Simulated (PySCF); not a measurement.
```xyz
5
charge 0, multiplicity 1
Cl    1.9581   -0.0581    0.1074
Ge   -0.1227    0.0043   -0.0106
H    -0.6994   -0.5421    1.2619
H    -0.5576    1.4272   -0.2008
H    -0.5698   -0.8284   -1.1751
```

What structure does this define?

Formula ClGeH₃. As SMILES it reads `[Cl][GeH3]`. This geometry has C3v symmetry. Coordination: 1 Ge tetrahedral.

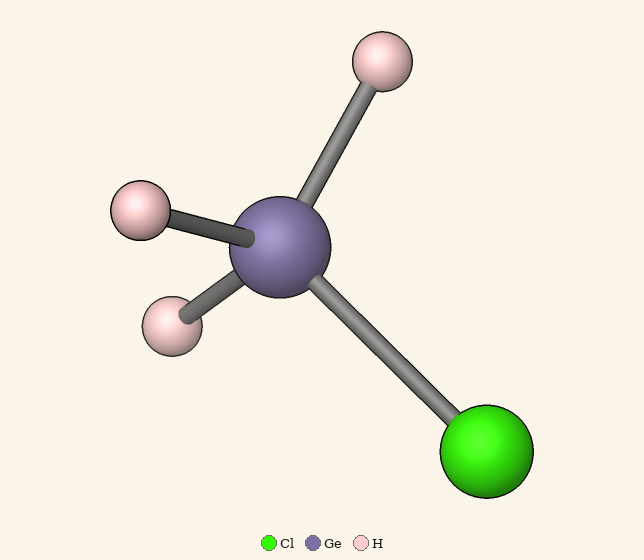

Simulated data, not a measurement (program: PySCF).

Timing: the TDDFT PBE0/def2-SVPD run behind this (5 atoms in its input) took 3.5 s of wall time on one thread (processor not recorded).
